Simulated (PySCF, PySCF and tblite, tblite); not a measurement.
# 2-methylpentanoic acid (C₆H₁₂O₂): a path driven as rotation about a bond, and NMR exchange, part 2 of 2

PySCF and tblite. Atoms count from 0. The steps go on from the part before.

### 9 The path in numbers

Job settings and geometry (Å):

```
{"job": {"smiles": "CCCC(C)C(=O)O", "charge": 0, "mult": 1, "motion": "rotation", "what": "ester", "atoms": [5, 7], "drives": [{"terms": [["t", [3, 5, 7, 19], 0.5], ["t", [6, 5, 7, 19], 0.5]], "by": 180, "n": 12}], "study": "path", "level": {"kind": "nmr", "xc": "PBE0", "basis": "pcSseg-1"}, "fields": [90, 270, 900], "first": 1, "seed": 154, "kind": "path"}, "charge": 0, "multiplicity": 1}
C      2.818568     0.250887     0.322977
C      1.468747     0.296924    -0.382228
C      0.393737    -0.433843     0.419090
C     -0.967931    -0.409965    -0.280691
C     -1.988469    -1.274185     0.466130
C     -1.501928     1.005003    -0.317883
O     -1.553600     1.760021     0.614922
O     -1.954970     1.338067    -1.534527
H      3.139661    -0.778832     0.465765
H      3.574518     0.768432    -0.262718
H      2.753288     0.727895     1.298149
H      1.558424    -0.159165    -1.371384
H      1.169011     1.337921    -0.521800
H      0.696115    -1.472156     0.570217
H      0.288490     0.037120     1.398327
H     -0.871457    -0.762688    -1.311163
H     -2.125714    -0.895710     1.476345
H     -1.636259    -2.301260     0.520727
H     -2.948721    -1.262688    -0.044681
H     -2.316658     2.238900    -1.528610
```

The log of the run:

```text
stationary points (kcal/mol above the start)
  n  kind          group   xTB      DFT    lowest mode
  0  minimum      C1       0.00     0.00      21.3
  1  saddle       C1      13.49    13.52    -582.7
  2  minimum      C1       6.34     5.38      33.8

GFN2-xTB energies: T/K, barrier G, reaction G (kcal/mol), k forward, k back (1/s)
 150.00    12.43     6.18   2.45e-06   2.48e+03
 200.00    12.45     6.20      0.104   6.22e+05
 250.00    12.48     6.22       64.5   1.77e+07
 298.15    12.51     6.24   4.22e+03   1.57e+08
 350.00    12.55     6.25   1.07e+05   8.52e+08
 400.00    12.59     6.26    1.1e+06   2.89e+09
 500.00    12.69     6.27   2.95e+07   1.62e+10

PBE0/pcSseg-1 + D3(BJ) energies: T/K, barrier G, reaction G (kcal/mol), k forward, k back (1/s)
 150.00    12.45     5.23   2.26e-06       93.3
 200.00    12.47     5.25     0.0977   5.31e+04
 250.00    12.50     5.27       61.6   2.48e+06
 298.15    12.53     5.28   4.06e+03   3.02e+07
 350.00    12.57     5.29   1.03e+05   2.09e+08
 400.00    12.61     5.30   1.07e+06   8.45e+08
 500.00    12.72     5.31   2.88e+07   6.06e+09
```

Barriers by level (kcal/mol; entropies in cal/(mol K)). Zero-point and thermal terms come from xTB in every row. ΔG‡ leaves symmetry out; the rate counts one path; effective ΔG‡, where given, is the barrier that would give that rate by Eyring's equation alone:

```csv
level,ΔE‡,with zero-point,ΔH‡,ΔS‡,ΔG‡ (298 K),ΔE of reaction,k at 298 K (1/s),effective ΔG‡
GFN2-xTB,13.49,12.38,12.29,-0.7,12.51,6.34,4.2e+03,12.51
PBE0/pcSseg-1 + D3(BJ),13.52,12.40,12.31,-0.7,12.53,5.38,4.1e+03,12.53
```

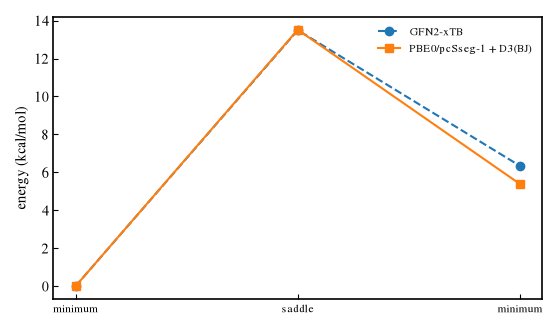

The xTB stationary points, at both levels.

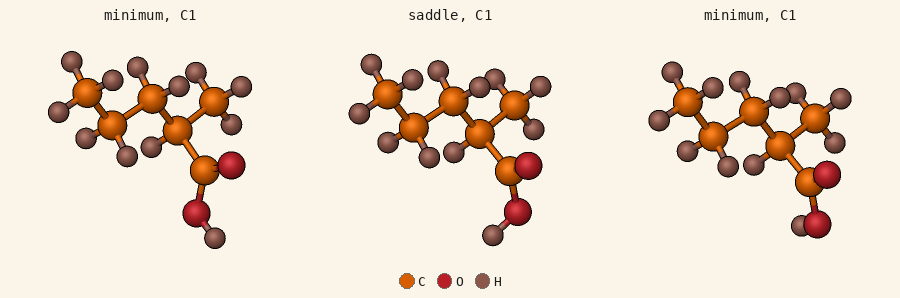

The stationary points in order.

Sites that the driver pairs across this motion, and where their lines would merge (no couplings; faster rotations or exchange between molecules can average them sooner):

```csv
nucleus,sites: shielding (ppm),proton frequency (MHz),spread (Hz),coalescence (K),lines at 298 K
17O,O6: -77.4; O6 (end): -92.9,900,1893,not given,–
13C,C5: 3.7; C5 (end): 8.4,900,1049,not given,–
13C,C3: 143.3; C3 (end): 139.1,900,944,not given,–
1H,H15: 29.29; H15 (end): 30.00,900,633,not given,–
13C,C2: 145.4; C2 (end): 146.6,900,268,not given,–
1H,H12: 30.42; H12 (end): 30.20,900,197,not given,–
1H,H11: 30.48; H11 (end): 30.69,900,191,not given,–
1H,H14: 29.90; H14 (end): 29.74,900,146,not given,–
```

A dash: the driver gave no coalescence for this row (it judged the minor form too scarce).

Rows that set an atom against itself at the end compare its shielding in the two forms.

Lines of quadrupolar nuclei are broad, so their coalescence could hardly be seen.

### 10 Nudged elastic band

Job settings and geometry (Å):

```
{"job": {"start": "idpp", "steps": 3, "xc": "GFN2-xTB", "basis": "xTB", "kind": "neb"}, "charge": 0, "multiplicity": 1}
C      2.818568     0.250887     0.322977
C      1.468747     0.296924    -0.382228
C      0.393737    -0.433843     0.419090
C     -0.967931    -0.409965    -0.280691
C     -1.988469    -1.274185     0.466130
C     -1.501928     1.005003    -0.317883
O     -1.553600     1.760021     0.614922
O     -1.954970     1.338067    -1.534527
H      3.139661    -0.778832     0.465765
H      3.574518     0.768432    -0.262718
H      2.753288     0.727895     1.298149
H      1.558424    -0.159165    -1.371384
H      1.169011     1.337921    -0.521800
H      0.696115    -1.472156     0.570217
H      0.288490     0.037120     1.398327
H     -0.871457    -0.762688    -1.311163
H     -2.125714    -0.895710     1.476345
H     -1.636259    -2.301260     0.520727
H     -2.948721    -1.262688    -0.044681
H     -2.316658     2.238900    -1.528610
```

The log of the run:

```text
image   E - E0 / eV
  0       0.0000
  1       0.0771
  2       0.4360
  3       1.3541
  4       0.6718
  5       0.3423
  6       0.2749
```

This input is unsound on purpose: too few band steps.

The run did not converge, so its numbers are no properties of the molecule.

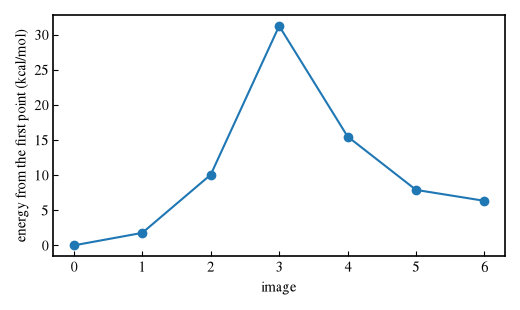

Energy along the band.

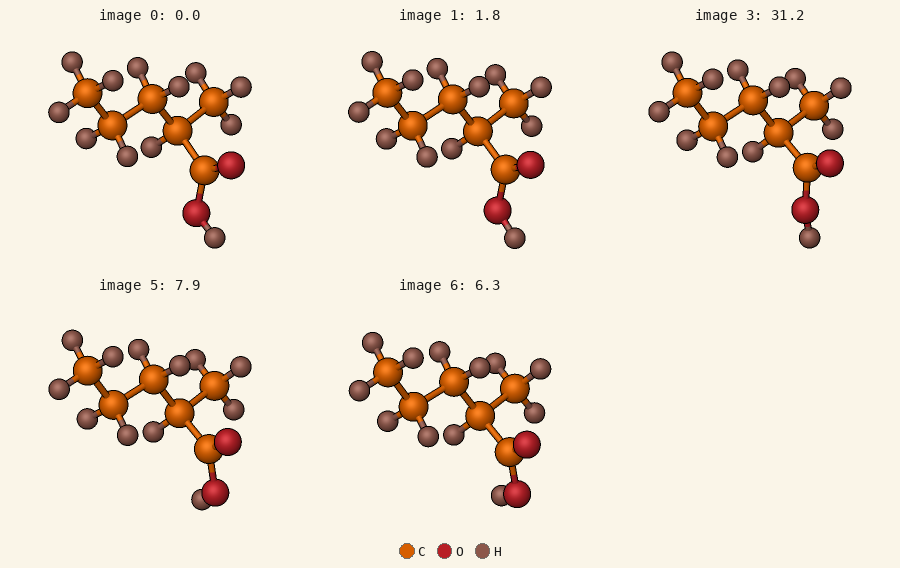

Images along the band, with energies in kcal/mol.

### 11 What came out

What follows sums up all 2 parts.

| quantity | value |
| --- | --- |
| barrier (PBE0/pcSseg-1 + D3(BJ)) | ΔE‡ 13.5, ΔG‡(298 K) 12.5 kcal/mol |
| barrier (GFN2-xTB) | ΔE‡ 13.5 kcal/mol |
| rate at 298 K | 4.1e+03 s⁻¹ |
| end of the path | 5.4 kcal/mol from the start |
| stages that failed or stayed incomplete | 1 |

What this shows: The barrier is 13.5 kcal/mol at the DFT level (xTB: 13.5); with thermal terms and the count of paths the DFT value gives a rate of 4.1e+03 s⁻¹ at 298 K. An error of 1.4 kcal/mol changes that rate tenfold.
